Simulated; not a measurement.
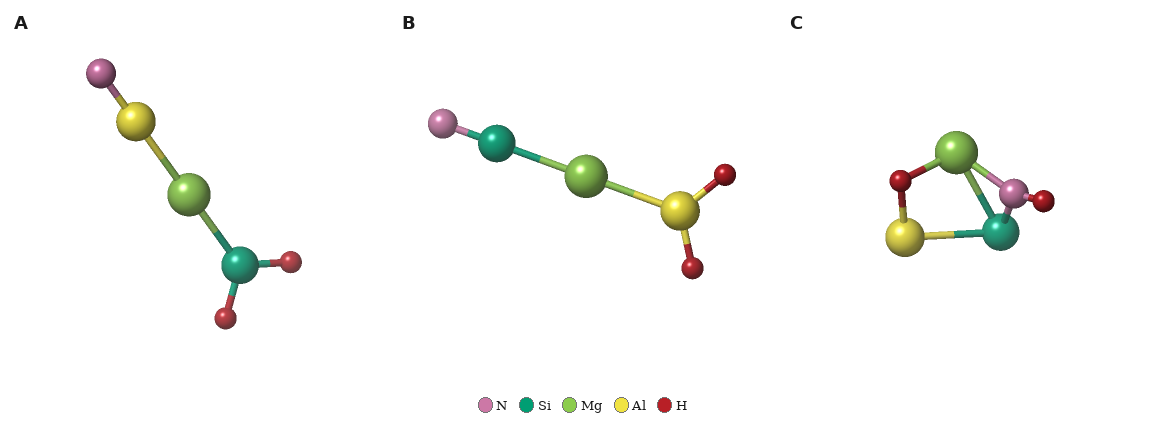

3 stationary structures of one formula. Geometries: PBE0-D4/def2-TZVP. Electronic energies: ωB97M-V/def2-TZVPP, without zero-point energy. No frequency run is at hand to confirm each as a minimum.

### Which structure is the most stable?

C is lowest (C1); B lies 1.997 eV above it, A lies 5.744 eV above it.

Time and hardware: 3 timed runs behind this (wB97M-V/def2-TZVPP; inputs of 6 atoms) took 16 to 70 s of wall time each, on 2 threads of AMD EPYC 7R43. The hosts were shared, and the program was a development build.
